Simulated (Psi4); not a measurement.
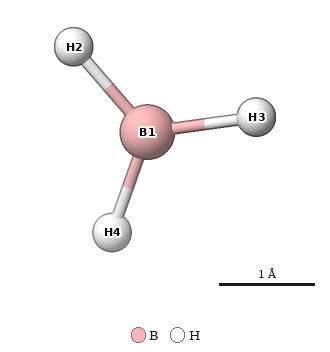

The starting structure (ball-and-stick view, seen at a tilt; atoms are numbered from 1 in the order of the input).

# Run report: BH$_{3}$, molecular dynamics (part 1 of 2)

System: BH$_{3}$, SMILES B.
Method: r2SCAN/6-31G*, RKS (Psi4 1.11).

The geometry comes from this level: PBE0-D4/def2-TZVP.

What the program printed:
```
gradient() will perform analytic gradient computation.

   => Loading Basis Set <=

    Name: 6-31G*
    Role: ORBITAL
    Keyword: BASIS

         ---------------------------------------------------------
                                   SCF
                              RKS Reference
                        1 Threads,   1525 MiB Core
         ---------------------------------------------------------

  ==> Geometry <==

    Molecular point group: c1
    Full point group: C1

    Geometry (in Angstrom), charge = 0, multiplicity = 1:

       Center              X                  Y                   Z               Mass
    ------------   -----------------  -----------------  -----------------  -----------------
         B            0.000091763141     0.001719771166    -0.001292971221    11.009305360000
         H            0.865577623105     0.441495591679     0.739356671211     1.007825032230
         H           -0.264820080506    -1.174152892309    -0.009101977144     1.007825032230
         H           -0.601759947188     0.713870819539    -0.716130501338     1.007825032230

  Running in c1 symmetry.

  Rotational constants: A =      8.02829  B =      7.46459  C =      3.86814 [cm^-1]
  Rotational constants: A = 240681.97391  B = 223782.91555  C = 115963.98466 [MHz]
  Nuclear repulsion =    7.377585322649994

  Charge       = 0
  Multiplicity = 1
  Electrons    = 8
  Nalpha       = 4
  Nbeta        = 4

  ==> Algorithm <==

  SCF Algorithm Type is DF.
  DIIS enabled.
  MOM disabled.
  Fractional occupation disabled.
  Guess Type is SAD.
  Energy threshold   = 1.00e-08
  Density threshold  = 1.00e-08
  Integral threshold = 1.00e-12

  ==> Primary Basis <==

  Basis Set: 6-31G*
    Blend: 6-31G*
    Number of shells: 12
    Number of basis functions: 21
    Number of Cartesian functions: 21
    Spherical Harmonics?: false
    Max angular momentum: 2

  ==> DFT Potential <==

   => LibXC <=

    Version 7.1.2

   => Composite Functional: R2SCAN <=

    r2SCAN Meta-GGA XC Functional  (0.1021/acs.jpclett.0c02405)

    Deriv               =              1
    GGA                 =           TRUE
    Meta                =           TRUE

    Exchange Hybrid     =          FALSE
    MP2 Hybrid          =          FALSE

   => Exchange Functionals <=

    1.0000   XC_MGGA_X_R2SCAN

   => Correlation Functionals <=

    1.0000   XC_MGGA_C_R2SCAN

   => LibXC Density Thresholds  <==

    XC_MGGA_C_R2SCAN:  1.00E-15
    XC_MGGA_X_R2SCAN:  1.00E-11

   => Molecular Quadrature <=

    Radial Scheme          =       TREUTLER
    Pruning Scheme         =           NONE
    Nuclear Scheme         =       TREUTLER

    Blocking Scheme        =         OCTREE
    BS radius alpha        =              1
    Pruning alpha          =              1
    Radial Points          =             75
    Spherical Points       =            302
    Total Points           =          87403
    Total Blocks           =            709
    Max Points             =            255
    Max Functions          =             21
    Weights Tolerance      =       1.00E-15

   => Loading Basis Set <=

    Name: (6-31G* AUX)
    Role: JKFIT
    Keyword: DF_BASIS_SCF

  ==> Integral Setup <==

  DFHelper Memory: AOs need 0.001 GiB; user supplied 0.984 GiB.
  SCF_SUBTYPE=INCORE selected. In-core MEM_DF algorithm will be used.
  Using in-core AOs.

  ==> MemDFJK: Density-Fitted J/K Matrices <==

    J tasked:                   Yes
    K tasked:                    No
    wK tasked:                   No
    Memory [MiB]:              1007
    Algorithm:                 Core
    Schwarz Cutoff:           1E-12
    Mask sparsity (%):       0.0000
    Fitting Condition:        1E-10

   => Auxiliary Basis Set <=

  Basis Set: (6-31G* AUX)
    Blend: CC-PVDZ-JKFIT
    Number of shells: 51
    Number of basis functions: 156
    Number of Cartesian functions: 156
    Spherical Harmonics?: false
    Max angular momentum: 3

  Cached 100.0% of DFT collocation blocks in 0.134 [GiB].

  Minimum eigenvalue in the overlap matrix is 2.6637681226E-02.
  Reciprocal condition number of the overlap matrix is 5.2764157509E-03.
    Using symmetric orthogonalization.

  ==> Pre-Iterations <==

  SCF Guess: Superposition of Atomic Densities via on-the-fly atomic UHF (no occupation information).

   -------------------------
    Irrep   Nso     Nmo
   -------------------------
     A         21      21
   -------------------------
    Total      21      21
   -------------------------

  ==> Iterations <==

                           Total Energy        Delta E     RMS |[F,P]|

   @DF-RKS iter SAD:   -26.11505198724735   -2.61151e+01   0.00000e+00
   @DF-RKS iter   1:   -26.54500114709103   -4.29949e-01   8.98692e-03 ADIIS/DIIS
   @DF-RKS iter   2:   -26.56142118340755   -1.64200e-02   6.36446e-03 ADIIS/DIIS
   @DF-RKS iter   3:   -26.57433783921366   -1.29167e-02   3.77855e-04 ADIIS/DIIS
   @DF-RKS iter   4:   -26.57438362720972   -4.57880e-05   2.11802e-05 DIIS
   @DF-RKS iter   5:   -26.57438373620315   -1.08993e-07   2.34698e-06 DIIS
   @DF-RKS iter   6:   -26.57438373796658   -1.76344e-09   5.66914e-07 DIIS
   @DF-RKS iter   7:   -26.57438373808577   -1.19183e-10   4.39305e-08 DIIS
   @DF-RKS iter   8:   -26.57438373808646   -6.92779e-13   6.03605e-09 DIIS
  Energy and wave function converged.

  ==> Post-Iterations <==

   Electrons on quadrature grid:
      Ntotal   =    7.9999999516 ; deviation = -4.838e-08

    Orbital Energies [Eh]
    ---------------------

    Doubly Occupied:

       1A     -6.652793     2A     -0.479698     3A     -0.320630
       4A     -0.317539

    Virtual:

       5A     -0.081679     6A      0.157338     7A      0.172696
       8A      0.180609     9A      0.394330    10A      0.400908
      11A      0.466976    12A      0.490430    13A      0.915891
      14A      0.922187    15A      0.946109    16A      1.242260
      17A      1.245160    18A      1.593579    19A      1.719931
      20A      1.775743    21A      3.489824

    Final Occupation by Irrep:
              A
    DOCC [     4 ]
    NA   [     4 ]
    NB   [     4 ]

  @DF-RKS Final Energy:   -26.57438373808646

   => Energetics <=

    Nuclear Repulsion Energy =              7.3775853226499937
    One-Electron Energy =                 -48.9925664412699717
    Two-Electron Energy =                  20.1395531492792372
    DFT Exchange-Correlation Energy =      -5.0989557687457197
    Empirical Dispersion Energy =           0.0000000000000000
    VV10 Nonlocal Energy =                  0.0000000000000000
    Total Energy =                        -26.5743837380864605

Computation Completed

Properties will be evaluated at   0.000000,   0.000000,   0.000000 [a0]

Properties computed using the SCF density matrix

 Multipole Moments:

 ------------------------------------------------------------------------------------
     Multipole            Electronic (a.u.)      Nuclear  (a.u.)        Total (a.u.)
 ------------------------------------------------------------------------------------

 L = 1.  Multiply by 2.5417464519 to convert [e a0] to [Debye]
 Dipole X            :         -0.0073306           -0.0010272           -0.0083579
 Dipole Y            :          0.0276972           -0.0192518            0.0084453
 Dipole Z            :         -0.0284131            0.0144740           -0.0139391
 Magnitude           :                                                    0.0183160

 ------------------------------------------------------------------------------------

	total time  =          1 seconds =       0.02 minutes

         ------------------------------------------------------------
                                   SCF GRAD
         ------------------------------------------------------------

  ==> Geometry <==

    Molecular point group: c1
    Full point group: C1

    Geometry (in Angstrom), charge = 0, multiplicity = 1:

       Center              X                  Y                   Z               Mass
    ------------   -----------------  -----------------  -----------------  -----------------
         B            0.000091763141     0.001719771166    -0.001292971221    11.009305360000
         H            0.865577623105     0.441495591679     0.739356671211     1.007825032230
         H           -0.264820080506    -1.174152892309    -0.009101977144     1.007825032230
         H           -0.601759947188     0.713870819539    -0.716130501338     1.007825032230

  Nuclear repulsion =    7.377585322649994

  ==> Basis Set <==

  Basis Set: 6-31G*
    Blend: 6-31G*
    Number of shells: 12
    Number of basis functions: 21
    Number of Cartesian functions: 21
    Spherical Harmonics?: false
    Max angular momentum: 2

  ==> DFJKGrad: Density-Fitted SCF Gradients <==

    Gradient:                    1
    J tasked:                  Yes
    K tasked:                   No
    wK tasked:                  No
    Integrals threads:           1
    Memory [MiB]:             1144
    Schwarz Cutoff:          1E-12
    Fitting Condition:       1E-10

   => Auxiliary Basis Set <=

  Basis Set: (6-31G* AUX)
    Blend: CC-PVDZ-JKFIT
    Number of shells: 51
    Number of basis functions: 156
    Number of Cartesian functions: 156
    Spherical Harmonics?: false
    Max angular momentum: 3

  ==> DFT Potential <==

   => LibXC <=

    Version 7.1.2

   => Composite Functional: R2SCAN <=

    r2SCAN Meta-GGA XC Functional  (0.1021/acs.jpclett.0c02405)

    Deriv               =              1
    GGA                 =           TRUE
    Meta                =           TRUE

    Exchange Hybrid     =          FALSE
    MP2 Hybrid          =          FALSE

   => Exchange Functionals <=

    1.0000   XC_MGGA_X_R2SCAN

   => Correlation Functionals <=

    1.0000   XC_MGGA_C_R2SCAN

   => LibXC Density Thresholds  <==

    XC_MGGA_C_R2SCAN:  1.00E-15
    XC_MGGA_X_R2SCAN:  1.00E-11

   => Molecular Quadrature <=

    Radial Scheme          =       TREUTLER
    Pruning Scheme         =           NONE
    Nuclear Scheme         =       TREUTLER

    Blocking Scheme        =         OCTREE
    BS radius alpha        =              1
    Pruning alpha          =              1
    Radial Points          =             75
    Spherical Points       =            302
    Total Points           =          87403
    Total Blocks           =            709
    Max Points             =            255
    Max Functions          =             21
    Weights Tolerance      =       1.00E-15

  -Total Gradient:
     Atom            X                  Y                   Z
    ------   -----------------  -----------------  -----------------
       1       -0.009863166187     0.007244662696    -0.011951372358
       2        0.007944092715     0.004341836162     0.007082985477
       3       -0.002484193042    -0.003632893821    -0.001257840338
       4        0.004314558136    -0.007920701896     0.006055326702

	total time  =          0 seconds =       0.00 minutes
```

Standard output:
```
step   0  Epot    -723.141590  Ekin  0.036119  Etot    -723.105471 eV  T    69.9 K
step   1  Epot    -723.139930  Ekin  0.034490  Etot    -723.105440 eV  T    66.7 K
step   2  Epot    -723.135213  Ekin  0.029853  Etot    -723.105360 eV  T    57.7 K
step   3  Epot    -723.128713  Ekin  0.023455  Etot    -723.105257 eV  T    45.4 K
step   4  Epot    -723.122088  Ekin  0.016931  Etot    -723.105158 eV  T    32.7 K
step   5  Epot    -723.116959  Ekin  0.011874  Etot    -723.105085 eV  T    23.0 K
step   6  Epot    -723.114512  Ekin  0.009457  Etot    -723.105054 eV  T    18.3 K
step   7  Epot    -723.115240  Ekin  0.010169  Etot    -723.105071 eV  T    19.7 K
step   8  Epot    -723.118858  Ekin  0.013731  Etot    -723.105127 eV  T    26.6 K
step   9  Epot    -723.124409  Ekin  0.019200  Etot    -723.105209 eV  T    37.1 K
step  10  Epot    -723.130505  Ekin  0.025211  Etot    -723.105294 eV  T    48.8 K
step  11  Epot    -723.135650  Ekin  0.030286  Etot    -723.105364 eV  T    58.6 K
step  12  Epot    -723.138575  Ekin  0.033169  Etot    -723.105406 eV  T    64.2 K
step  13  Epot    -723.138518  Ekin  0.033104  Etot    -723.105414 eV  T    64.0 K
step  14  Epot    -723.135416  Ekin  0.030029  Etot    -723.105387 eV  T    58.1 K
step  15  Epot    -723.129929  Ekin  0.024637  Etot    -723.105292 eV  T    47.6 K
step  16  Epot    -723.123473  Ekin  0.018270  Etot    -723.105203 eV  T    35.3 K
step  17  Epot    -723.117710  Ekin  0.012620  Etot    -723.105089 eV  T    24.4 K
step  18  Epot    -723.114308  Ekin  0.009287  Etot    -723.105022 eV  T    18.0 K
step  19  Epot    -723.114307  Ekin  0.009294  Etot    -723.105013 eV  T    18.0 K
step  20  Epot    -723.117819  Ekin  0.012751  Etot    -723.105068 eV  T    24.7 K
step  21  Epot    -723.123946  Ekin  0.018777  Etot    -723.105169 eV  T    36.3 K
step  22  Epot    -723.131039  Ekin  0.025751  Etot    -723.105288 eV  T    49.8 K
step  23  Epot    -723.137194  Ekin  0.031793  Etot    -723.105401 eV  T    61.5 K
step  24  Epot    -723.140766  Ekin  0.035313  Etot    -723.105453 eV  T    68.3 K
step  25  Epot    -723.140886  Ekin  0.035444  Etot    -723.105442 eV  T    68.6 K
step  26  Epot    -723.137626  Ekin  0.032242  Etot    -723.105385 eV  T    62.4 K
step  27  Epot    -723.131905  Ekin  0.026624  Etot    -723.105282 eV  T    51.5 K
step  28  Epot    -723.125269  Ekin  0.020094  Etot    -723.105175 eV  T    38.9 K
step  29  Epot    -723.119416  Ekin  0.014329  Etot    -723.105088 eV  T    27.7 K
step  30  Epot    -723.115784  Ekin  0.010745  Etot    -723.105039 eV  T    20.8 K
step  31  Epot    -723.115199  Ekin  0.010159  Etot    -723.105040 eV  T    19.6 K
step  32  Epot    -723.117698  Ekin  0.012614  Etot    -723.105084 eV  T    24.4 K
step  33  Epot    -723.122568  Ekin  0.017406  Etot    -723.105162 eV  T    33.7 K
step  34  Epot    -723.128560  Ekin  0.023289  Etot    -723.105271 eV  T    45.0 K
step  35  Epot    -723.134121  Ekin  0.028781  Etot    -723.105340 eV  T    55.7 K
step  36  Epot    -723.137923  Ekin  0.032511  Etot    -723.105412 eV  T    62.9 K
step  37  Epot    -723.138935  Ekin  0.033518  Etot    -723.105417 eV  T    64.8 K
step  38  Epot    -723.136876  Ekin  0.031475  Etot    -723.105401 eV  T    60.9 K
step  39  Epot    -723.132132  Ekin  0.026793  Etot    -723.105340 eV  T    51.8 K
step  40  Epot    -723.125814  Ekin  0.020566  Etot    -723.105248 eV  T    39.8 K
```

Trajectory as extended XYZ (Å, eV, eV/Å), 41 frames, from step=0 to step=40:
```
4
Properties=species:S:1:pos:R:3:forces:R:3 step=0 energy=-723.14160
B     0.0139   -0.0151   -0.0051    0.0001  -0.0003   0.0012
H     0.9822    0.3817    0.5688    0.0524   0.0211   0.0308
H    -0.2762   -1.1718    0.0430   -0.0154  -0.0623   0.0024
H    -0.6644    0.7449   -0.6269   -0.0371   0.0414  -0.0344
4
Properties=species:S:1:pos:R:3:forces:R:3 step=1 energy=-723.13994
B     0.0145   -0.0156   -0.0045   -0.2404   0.1394  -0.1954
H     0.9748    0.3805    0.5698    0.1845   0.0790   0.1101
H    -0.2732   -1.1713    0.0428   -0.0368  -0.0975  -0.0042
H    -0.6664    0.7515   -0.6339    0.0913  -0.1200   0.0884
4
Properties=species:S:1:pos:R:3:forces:R:3 step=2 energy=-723.13522
B     0.0150   -0.0162   -0.0040   -0.4599   0.2616  -0.3763
H     0.9678    0.3795    0.5710    0.3068   0.1336   0.1849
H    -0.2703   -1.1710    0.0427   -0.0561  -0.1267  -0.0110
H    -0.6683    0.7578   -0.6406    0.2064  -0.2669   0.2003
4
Properties=species:S:1:pos:R:3:forces:R:3 step=3 energy=-723.12872
B     0.0155   -0.0166   -0.0036   -0.6438   0.3618  -0.5301
H     0.9616    0.3788    0.5727    0.4097   0.1806   0.2491
H    -0.2676   -1.1710    0.0425   -0.0724  -0.1475  -0.0179
H    -0.6696    0.7635   -0.6469    0.3025  -0.3926   0.2957
4
Properties=species:S:1:pos:R:3:forces:R:3 step=4 energy=-723.12209
B     0.0158   -0.0170   -0.0033   -0.7802   0.4380  -0.6473
H     0.9563    0.3786    0.5750    0.4841   0.2155   0.2970
H    -0.2650   -1.1713    0.0422   -0.0849  -0.1582  -0.0246
H    -0.6702    0.7682   -0.6525    0.3762  -0.4924   0.3710
4
Properties=species:S:1:pos:R:3:forces:R:3 step=5 energy=-723.11697
B     0.0159   -0.0173   -0.0031   -0.8604   0.4897  -0.7210
H     0.9522    0.3788    0.5779    0.5229   0.2350   0.3239
H    -0.2626   -1.1721    0.0420   -0.0934  -0.1577  -0.0309
H    -0.6699    0.7717   -0.6571    0.4254  -0.5638   0.4236
4
Properties=species:S:1:pos:R:3:forces:R:3 step=6 energy=-723.11452
B     0.0158   -0.0174   -0.0031   -0.8800   0.5172  -0.7470
H     0.9493    0.3796    0.5817    0.5225   0.2371   0.3268
H    -0.2604   -1.1732    0.0416   -0.0975  -0.1458  -0.0367
H    -0.6686    0.7739   -0.6608    0.4493  -0.6051   0.4523
4
Properties=species:S:1:pos:R:3:forces:R:3 step=7 energy=-723.11524
B     0.0156   -0.0175   -0.0032   -0.8389   0.5206  -0.7244
H     0.9478    0.3810    0.5863    0.4831   0.2215   0.3053
H    -0.2585   -1.1747    0.0411   -0.0975  -0.1230  -0.0419
H    -0.6662    0.7747   -0.6634    0.4476  -0.6157   0.4563
```

Cost: the Psi4 run behind this (4 atoms in its input) took 68 s (wall time) on one thread of AMD EPYC 9R45 (Zen 5). The host was shared, so the time is rough.
